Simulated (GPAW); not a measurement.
## STM contrast on 1T-MnSe2 monolayer

Wanted: filled- and empty-state images of 1T-MnSe2 monolayer, with its work function.

Method: GPAW, PAW setups; layer in a repeated cell with vacuum, relaxation of atoms and in-plane cell, in the first sound run; inputs show where later runs differ, in GPAW 26.7.0.

## 1. The structure

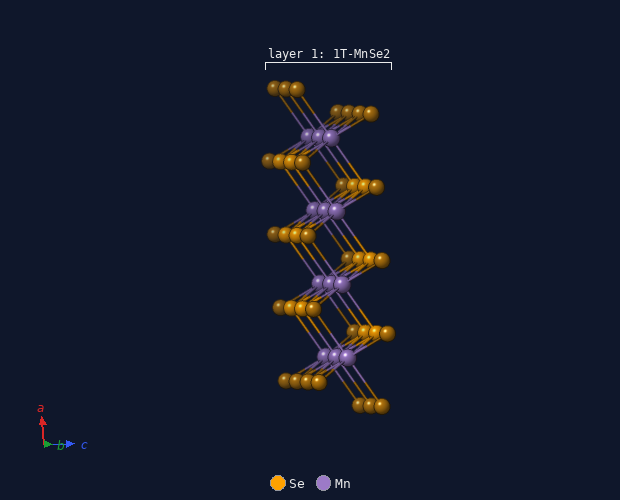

The starting structure, seen from the side, with the c axis across the page (selenium orange, manganese light purple). 3×2×1 cells are drawn. Some periodic images of atoms are drawn too.

The cell holds 3 atoms: 2 Se and 1 Mn. Its edges and angles: a = 3.490 Å, b = 3.490 Å, c = 18.861 Å, α = 90.0°, β = 90.0°, γ = 120.0°. Vacuum lies along c.

## 2. Relaxing the atoms

The atoms are relaxed first, since the surface dipole, and with it the work function, follows the positions of the outer layers.

run.py reads:

```python
import json
import numpy as np
from ase import Atoms
from ase.filters import FrechetCellFilter
from ase.optimize import BFGS
from gpaw import GPAW, PW

slab = Atoms(
    ['Se', 'Mn', 'Se'],
    positions=[
        [1.74500, 1.00748, 8.00000],
        [0.00000, 0.00000, 9.43032],
        [-0.00000, 2.01495, 10.86063]],
    cell=[[3.49, 0.0, 0.0], [-1.745, 3.02243, 0.0], [0.0, 0.0, 18.8606]],
    pbc=[True, True, True],
    magmoms=[0.0, 4.0, 0.0])

slab.calc = GPAW(mode=PW(600), xc='PBE', kpts={'size': (9, 9, 1), 'gamma': True},
                 occupations={'name': 'fermi-dirac', 'width': 0.05}, nbands='160%',
                 convergence={'density': 1e-05}, maxiter=200,
                 symmetry={'tolerance': 1e-3}, txt='slab.txt')
result = {}
# The in-plane cell is free; stress needs a cell that repeats along all three vectors
path = []
opt = BFGS(FrechetCellFilter(slab, mask=[1, 1, 0, 0, 0, 1]), maxstep=0.2)
opt.attach(lambda: path.append((slab.get_potential_energy(), slab.positions.tolist(), slab.get_forces().tolist())))
result['relaxed'] = bool(opt.run(fmax=0.02, steps=45))
result['path'] = path
result['cell'] = slab.cell.tolist()
print('in-plane lattice', slab.cell.cellpar().round(4)[[0, 1, 5]])
energy = slab.get_potential_energy()
fermi = slab.calc.get_fermi_level()
v = slab.calc.get_electrostatic_potential().mean((0, 1)) - fermi
n = slab.calc.get_pseudo_density().mean((0, 1))
L = slab.cell[2, 2]
z = np.arange(len(v)) * L / len(v)
low, high = slab.positions[:, 2].min(), slab.positions[:, 2].max()
below, above = np.interp([low - 5.8, high + 5.8], z, v)
slopes = [np.interp(x, z, np.gradient(v, z)) for x in (low - 5.8, high + 5.8)]
eps = np.array([[slab.calc.get_eigenvalues(k, s) for k in range(len(slab.calc.get_ibz_k_points()))]
                for s in range(slab.calc.get_number_of_spins())]) - fermi
top, bottom = eps[eps < 0].max(), eps[eps > 0].min()
dipole = slab.get_dipole_moment()[2]
print(f'energy {energy:.4f} eV, Fermi level {fermi:.4f} eV, dipole {dipole:.5f} e A')
print(f'potential 5.8 A off the faces, from the Fermi level: lower {below:.4f} eV, upper {above:.4f} eV')
print(f'slope of the potential there: lower {slopes[0]:.5f}, upper {slopes[1]:.5f} eV/A')
print(f'nearest levels on the mesh: {top:.4f} and {bottom:.4f} eV')
print('magnetic moment', round(slab.get_magnetic_moment(), 3))
result.update(energy=energy, fermi=fermi, dipole=dipole, below=below, above=above, slopes=slopes, edges=[top, bottom],
              z=z.tolist(), v=v.tolist(), n=n.tolist(), positions=slab.positions.tolist(),
              forces=slab.get_forces(apply_constraint=False).tolist(), moments=slab.get_magnetic_moments().tolist())
json.dump(result, open('result.json', 'w'))
```

Run with:

```bash
$ OMP_NUM_THREADS=1 OPENBLAS_NUM_THREADS=1 python run.py
```

The log of the run:

```text
Step          Energy          fmax
BFGS:    0      -18.111611        0.050251
BFGS:    1      -18.111678        0.043747
BFGS:    2      -18.111902        0.029457
BFGS:    3      -18.111923        0.026930
BFGS:    4      -18.112035        0.002798
in-plane lattice [  3.482   3.482 120.   ]
energy -18.1090 eV, Fermi level -1.5155 eV, dipole 0.00044 e A
potential 5.8 A off the faces, from the Fermi level: lower 5.0821 eV, upper 5.0808 eV
slope of the potential there: lower 0.00028, upper 0.00029 eV/A
nearest levels on the mesh: -0.0190 and 0.0981 eV
magnetic moment 2.808
```

Elapsed: 4.2 min, on 1 thread of Arm Neoverse V2, shared host; peak memory 0.41 GiB.

Numbers from this step:

* dipole along the normal: 4.44e-4 e·Å
* levels nearest the Fermi level on the mesh: -0.01898, 0.09811 eV from the Fermi level
* site moments: -0.05503, 2.836, -0.05503 μB
* sum of the site moments: 2.726 μB

Electrostatic potential energy of an electron (without an applied field's), less the Fermi level, planar mean against z:

| z (Å) | electrostatic potential energy of an electron (without an applied field's), less the Fermi level, planar mean (eV) |
| --- | --- |
| 0 | 5.08 |
| 2 | 5.08 |
| 4 | 5.08 |
| 6 | 4.95 |
| 8 | -18.1 |
| 10 | -5.52 |
| 12 | 3.37 |
| 14 | 5.07 |
| 16 | 5.08 |
| 18 | 5.08 |

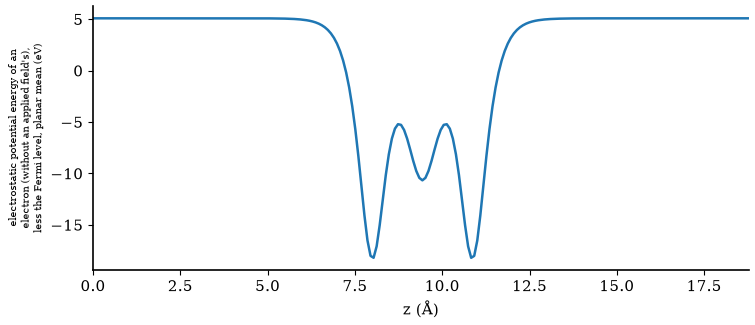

Electrostatic potential energy of an electron (without an applied field's), less the Fermi level, planar mean against z.

The pseudo valence density, planar mean oscillates, so the rows of the table below give means over windows of 1 Å about each position, cut where the curve ends. Its maxima inside the range that stand out by 2 % of the span (Å: e/Å³): 7.7: 0.337, 9.4: 1.75, 11.2: 0.337. Its minima: 8.0: 0.209, 10.8: 0.209.

Table of pseudo valence density, planar mean by z; means over each step:

| z (Å) | pseudo valence density, planar mean (e/Å³) |
| --- | --- |
| 4 | 2.8e-5 |
| 5 | 5.0e-4 |
| 6 | 0.00948 |
| 7 | 0.144 |
| 8 | 0.314 |
| 9 | 0.930 |
| 10 | 0.763 |
| 11 | 0.297 |
| 12 | 0.106 |
| 13 | 0.00630 |
| 14 | 3.3e-4 |
| 15 | 1.9e-5 |

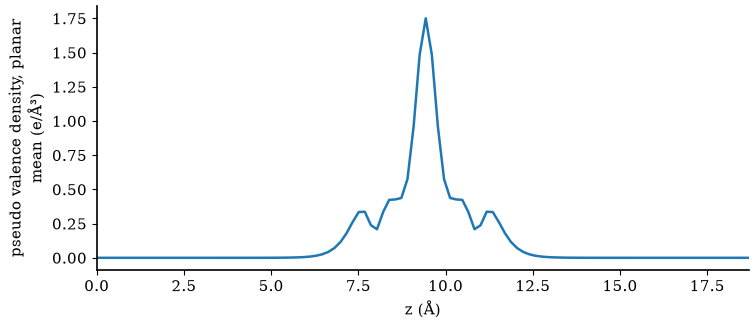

Pseudo valence density, planar mean against z.

Site moment by atom:

| atom | site moment (μB) |
| --- | --- |
| Se1 | -0.06 |
| Mn2 | 2.84 |
| Se3 | -0.06 |

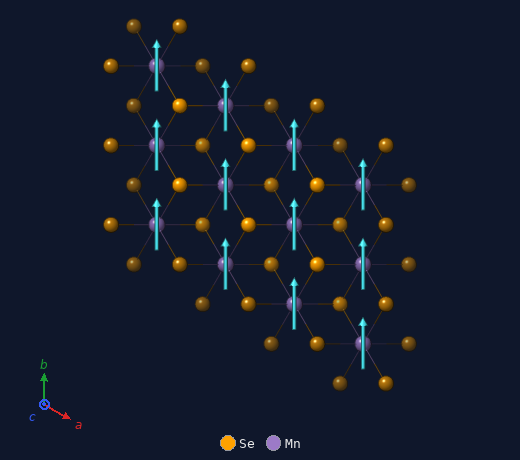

Site moment as arrows, the longest 2.84 μB. Up and down stand for the sign. Arrows give size and sign along the axis of quantisation, drawn up and down the page. 3×2×1 cells are drawn. Some periodic images of atoms are drawn too.

The relaxation lowered the energy of the cell by 7.0e-4 eV (energies extrapolated to zero smearing; the optimiser's log prints free energies). The largest force left on a free atom is 0.0028 eV/Å.

## 3. The slab's potential

With the geometry fixed, the planar mean of the potential gives the vacuum level on each side.

This step: GPAW, PAW setups; slab in vacuum (GPAW 26.7.0).

run.py reads:

```python
import json
import numpy as np
from ase import Atoms
from ase.dft.stm import STM
from gpaw import GPAW, PW

slab = Atoms(
    ['Se', 'Mn', 'Se'],
    positions=[
        [1.74100, 1.00517, 8.00000],
        [0.00000, -0.00000, 9.43866],
        [0.00000, 2.01033, 10.87732]],
    cell=[[3.48199, 0.0, 0.0], [-1.741, 3.01549, 0.0], [0.0, 0.0, 18.8773]],
    pbc=[True, True, False],
    magmoms=[0.0, 4.0, 0.0])

slab.calc = GPAW(mode=PW(400), xc='PBE', kpts={'size': (9, 9, 1), 'gamma': True},
                 occupations={'name': 'fermi-dirac', 'width': 0.05}, nbands='160%',
                 convergence={'density': 1e-05}, maxiter=200,
                 poissonsolver={'dipolelayer': 'xy'},
                 symmetry={'tolerance': 1e-3}, txt='slab.txt')
result = {}
energy = slab.get_potential_energy()
fermi = slab.calc.get_fermi_level()
v = slab.calc.get_electrostatic_potential().mean((0, 1)) - fermi
n = slab.calc.get_pseudo_density().mean((0, 1))
L = slab.cell[2, 2]
z = np.arange(len(v)) * L / len(v)
low, high = slab.positions[:, 2].min(), slab.positions[:, 2].max()
below, above = np.interp([low - 5.8, high + 5.8], z, v)
slopes = [np.interp(x, z, np.gradient(v, z)) for x in (low - 5.8, high + 5.8)]
eps = np.array([[slab.calc.get_eigenvalues(k, s) for k in range(len(slab.calc.get_ibz_k_points()))]
                for s in range(slab.calc.get_number_of_spins())]) - fermi
top, bottom = eps[eps < 0].max(), eps[eps > 0].min()
dipole = slab.get_dipole_moment()[2]
print(f'energy {energy:.4f} eV, Fermi level {fermi:.4f} eV, dipole {dipole:.5f} e A')
print(f'potential 5.8 A off the faces, from the Fermi level: lower {below:.4f} eV, upper {above:.4f} eV')
print(f'slope of the potential there: lower {slopes[0]:.5f}, upper {slopes[1]:.5f} eV/A')
print(f'nearest levels on the mesh: {top:.4f} and {bottom:.4f} eV')
print('magnetic moment', round(slab.get_magnetic_moment(), 3))
result.update(energy=energy, fermi=fermi, dipole=dipole, below=below, above=above, slopes=slopes, edges=[top, bottom],
              z=z.tolist(), v=v.tolist(), n=n.tolist(), positions=slab.positions.tolist(),
              forces=slab.get_forces(apply_constraint=False).tolist(), moments=slab.get_magnetic_moments().tolist())

# Images need the states of the whole zone, up to time reversal
slab.calc = slab.calc.fixed_density(symmetry={'point_group': False}, txt='states.txt', nbands='220%',
                                    convergence={'bands': 'CBM+0.8'})
stm = STM(slab)
result['stm'] = []
for bias in [-0.5, 0.5]:
    height = high + 3.0
    current = stm.get_averaged_current(bias, height)
    x, y, h = stm.scan(bias, current)
    i, f = divmod(height / L * stm.ldos.shape[2], 1)
    I = abs((1 - f) * stm.ldos[:, :, int(i)] + f * stm.ldos[:, :, int(i) + 1])
    print(f'bias {bias} V: mean current at 3.0 A {current:.4e}, corrugation {np.ptp(h):.4f} A')
    result['stm'].append(dict(bias=bias, current=current, h=(h - high).tolist(), I=I.tolist()))
json.dump(result, open('result.json', 'w'))
```

The log of the run:

```text
energy -18.0782 eV, Fermi level -1.5196 eV, dipole 0.00032 e A
potential 5.8 A off the faces, from the Fermi level: lower 5.0845 eV, upper 5.0811 eV
slope of the potential there: lower -0.00002, upper 0.00002 eV/A
nearest levels on the mesh: -0.0190 and 0.0982 eV
magnetic moment 2.808
bias -0.5 V: mean current at 3.0 A 8.7661e-06, corrugation 0.1982 A
bias 0.5 V: mean current at 3.0 A 3.6874e-05, corrugation 0.3563 A
```

Elapsed: 3.3 min, on 1 thread; peak memory 0.46 GiB.

Numbers from this step:

* dipole along the normal: 3.18e-4 e·Å
* levels nearest the Fermi level on the mesh: -0.01900, 0.09823 eV from the Fermi level
* upper work function: 5.081 eV
* lower work function: 5.084 eV
* site moments: -0.05499, 2.835, -0.05499 μB
* corrugation -0.5: 0.1982 Å
* corrugation 0.5: 0.3563 Å
* sum of the site moments: 2.725 μB

Table of electrostatic potential energy of an electron (without an applied field's), less the Fermi level, planar mean by z:

| z (Å) | electrostatic potential energy of an electron (without an applied field's), less the Fermi level, planar mean (eV) |
| --- | --- |
| 0 | 5.08 |
| 2 | 5.08 |
| 4 | 5.08 |
| 6 | 4.95 |
| 8 | -18.1 |
| 10 | -5.58 |
| 12 | 3.32 |
| 14 | 5.08 |
| 16 | 5.08 |
| 18 | 5.08 |

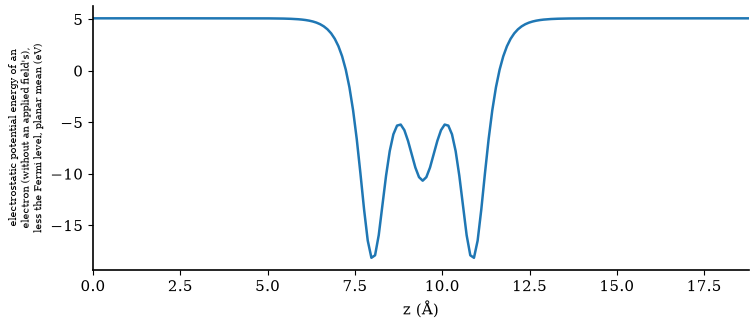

Electrostatic potential energy of an electron (without an applied field's), less the Fermi level, planar mean, plotted against z.

The pseudo valence density, planar mean oscillates, so the rows of the table below give means over windows of 1 Å about each position, cut where the curve ends. Its maxima inside the range that stand out by 2 % of the span (Å: e/Å³): 7.6: 0.343, 9.4: 1.75, 11.3: 0.343. Its minima: 8.0: 0.198, 10.9: 0.198.

Pseudo valence density, planar mean against z; means over each step:

```csv
z (Å),"pseudo valence density, planar mean (e/Å³)"
4,2.8e-5
5,4.9e-4
6,0.00910
7,0.143
8,0.312
9,0.917
10,0.776
11,0.298
12,0.109
13,0.00662
14,3.5e-4
15,2.0e-5
```

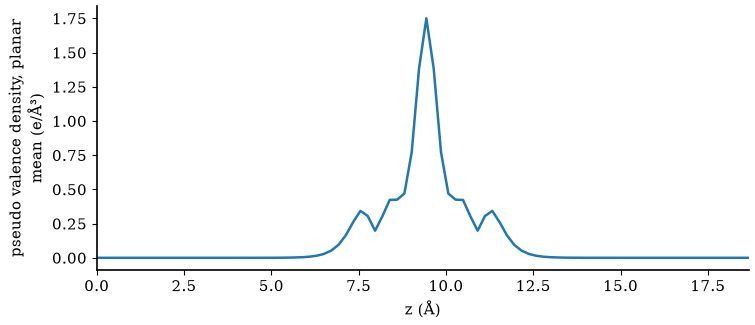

Pseudo valence density, planar mean against z.

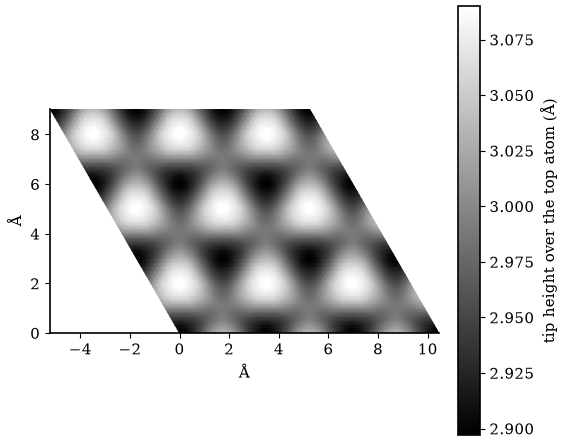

Tip height over the top atom over a1 and a2. Sample bias -0.5 V, constant current at the mean current 3.0 Å over the top atom. The cell is repeated, with its origin at the lower left corner.

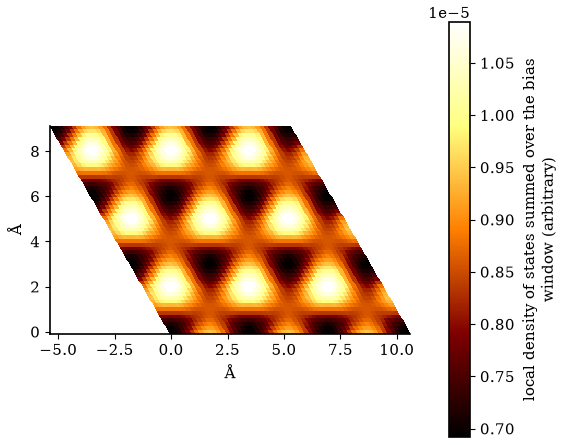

Local density of states summed over the bias window over a1 and a2. Sample bias -0.5 V, constant height 3.0 Å over the top atom. The cell is repeated, with its origin at the lower left corner.

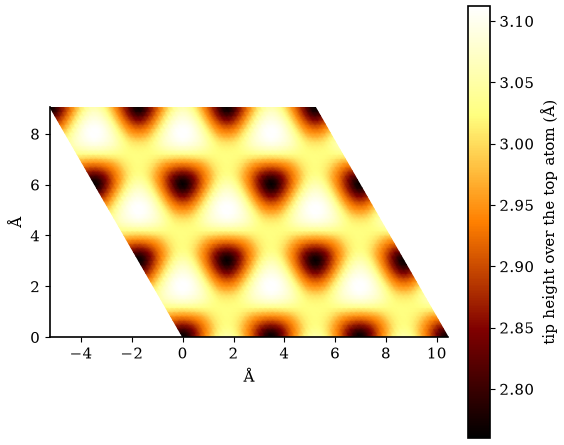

Tip height over the top atom over a1 and a2. Sample bias 0.5 V, constant current at the mean current 3.0 Å over the top atom. The cell is repeated, with its origin at the lower left corner.

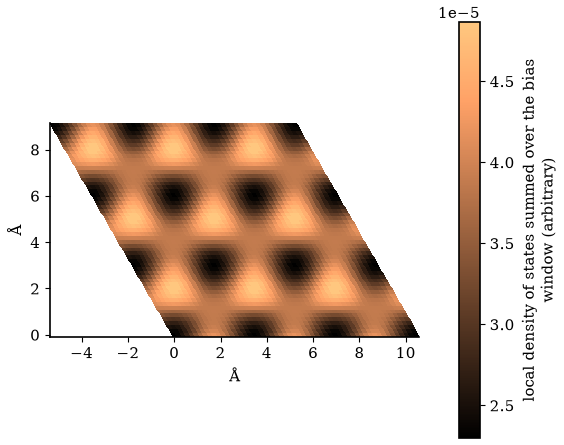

Local density of states summed over the bias window over a1 and a2. Sample bias 0.5 V, constant height 3.0 Å over the top atom. The cell is repeated, with its origin at the lower left corner.

The potential is flat to 1.7e-5 eV/Å where it is read, so the vacuum is wide enough.

## 4. A changed run

One more run, with changed settings.

Changes to run.py since step 3:

```diff
@@ -3,3 +3,2 @@
 from ase import Atoms
-from ase.dft.stm import STM
 from gpaw import GPAW, PW
@@ -17,4 +16,4 @@
 slab.calc = GPAW(mode=PW(400), xc='PBE', kpts={'size': (9, 9, 1), 'gamma': True},
-                 occupations={'name': 'fermi-dirac', 'width': 0.05}, nbands='160%',
-                 convergence={'density': 1e-05}, maxiter=200,
+                 occupations={'name': 'fermi-dirac', 'width': 1.0}, nbands='160%',
+                 convergence={'density': 1e-05}, maxiter=100,
                  poissonsolver={'dipolelayer': 'xy'},
@@ -43,16 +42,2 @@
               forces=slab.get_forces(apply_constraint=False).tolist(), moments=slab.get_magnetic_moments().tolist())
-
-# Images need the states of the whole zone, up to time reversal
-slab.calc = slab.calc.fixed_density(symmetry={'point_group': False}, txt='states.txt', nbands='220%',
-                                    convergence={'bands': 'CBM+0.8'})
-stm = STM(slab)
-result['stm'] = []
-for bias in [-0.5, 0.5]:
-    height = high + 3.0
-    current = stm.get_averaged_current(bias, height)
-    x, y, h = stm.scan(bias, current)
-    i, f = divmod(height / L * stm.ldos.shape[2], 1)
-    I = abs((1 - f) * stm.ldos[:, :, int(i)] + f * stm.ldos[:, :, int(i) + 1])
-    print(f'bias {bias} V: mean current at 3.0 A {current:.4e}, corrugation {np.ptp(h):.4f} A')
-    result['stm'].append(dict(bias=bias, current=current, h=(h - high).tolist(), I=I.tolist()))
 json.dump(result, open('result.json', 'w'))
```

The log of the run:

```text
energy -17.7941 eV, Fermi level -1.7174 eV, dipole 0.00032 e A
potential 5.8 A off the faces, from the Fermi level: lower 5.4143 eV, upper 5.4109 eV
slope of the potential there: lower -0.02806, upper 0.02806 eV/A
nearest levels on the mesh: -0.0098 and 0.0138 eV
magnetic moment 0.0
```

Elapsed: 62 s, on 1 thread; peak memory 0.24 GiB.

The run finished. A setting was moved off its sound value on purpose, so it serves as a test and not as the result.

The fault put into the input: a smearing of electronvolts (width = 1.0).

The two runs compared:

```
                    quantity  this run  sound run  difference
sum of the site moments (μB)  1.139e-6     2.7252       -2.73
```

The two runs differ clearly in the sum of the site moments: 1.1e-6 μB against 2.73 μB.

## 5. Outcome

- work function, both faces: 5.08 eV
- dipole along the normal: 3.2e-4 e Å, near the numerical noise
- corrugation at -0.5 V: 0.198 Å
- corrugation at 0.5 V: 0.356 Å

What this shows: The corrugation at constant current is largest at 0.5 V, where the tip height varies by 0.36 Å over the cell. Negative sample bias images filled states, positive bias empty ones. The images are of Tersoff-Hamann type: an s-wave tip, no tip-sample forces, heights closer than in a microscope. The small printed dipole stands for a step of -5.5 meV from the lower to the upper face, and the probes find -3.3 meV; values this small are near the numerical noise of both. One magnetic start was tried; another order may lie lower. The layer's cell and atoms come from the relaxation; spin-orbit coupling and temperature are left out.

[Logs are printed without paths, hosts, clocks, repeated set-up lines and the standing remarks that a program may print on its own settings, such as how far it seeks lower states.]

[Hosts, paths, dates, database ids (printed as entryN), source tags and the programs' standing remarks are cut or masked in the printed files.]
